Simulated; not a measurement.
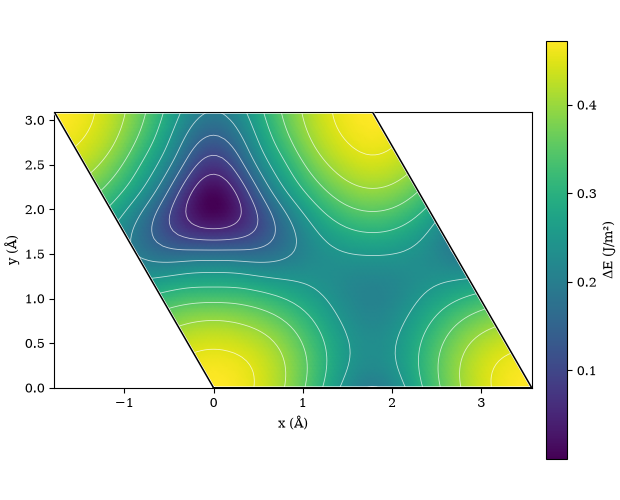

A bilayer of two PtSe₂ sheets of the 1H type, the upper one turned by 180 degrees about the normal (6 atoms in the cell). The upper layer of a bilayer is slid over the lower one; relaxed at each slide: the heights of all atoms; the origin of the map has Se6 above Se2. Places are given modulo a cell vector. The map is drawn in real space over the plane of the slide. The grid has 6 × 6 points; 10 points were computed and 26 follow by symmetry. All energies are given in J/m² relative to the lowest grid point. The calculation used DFT PBE+D3(BJ), scalar-relativistic, plane waves, PAW. Settings: cutoff 420 eV, k-mesh 9×9×1, gaussian smearing 0.1 eV, no spin polarisation.

Drawn: a smooth colour map with a few white contour lines, the outline of one cell of the plane. Between grid points the surface is interpolated.

The lowest grid point is at (2/6, 4/6) of the cell vectors. The highest grid point, (0/6, 0/6) of the cell vectors, lies 0.472 J/m² above the lowest. Facing atoms of the upper layer at the lowest point: Se above a hollow, the Pt behind them above Pt; at the highest: Se above Se. The relaxed distance between the facing planes is 2.13 Å at the lowest and 2.97 Å at the highest point.

The scan is repeated rigidly (the distance between the facing planes is held at 3.66 Å); all else is set up alike. At a held distance the lowest stacking need not be the one that binds best once the distance relaxes.

**What does this change do to the map?**

The lowest place stays at (2/6, 4/6) of the cell vectors. The span from the lowest to the highest grid point shrinks from 0.472 to 0.016 J/m². In the new map: facing atoms of the upper layer at the lowest point: Se above a hollow, the Pt behind them above Pt; at the highest: Se above Se.

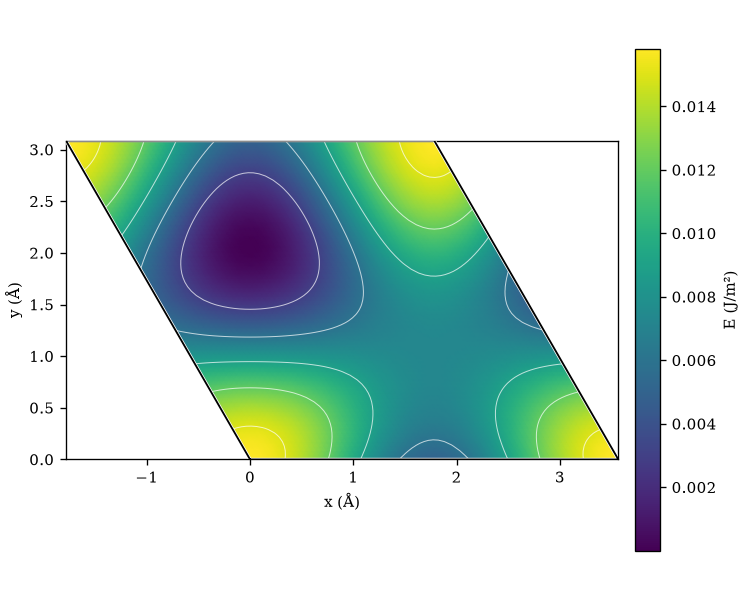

The map after the change, on a colour scale of its own. Drawn: a smooth colour map with a few white contour lines, the outline of one cell of the plane. Between grid points the surface is interpolated.

Time and hardware: of two timed runs behind this (inputs of 6 atoms), the shorter took 77 s of wall time and the longer 31 min, on 1 to 2 threads of Intel Xeon 6975P-C (Granite Rapids) or Intel Xeon Platinum 8259CL (Skylake/Cascade Lake). Launch command of the longer: `dft run input.yaml --threads 1 --pin off --max-ram 3072MiB --backend cpu --events-out ev --progress --plain --runs-dir out`. The hosts were shared with other jobs. The program was a development build.
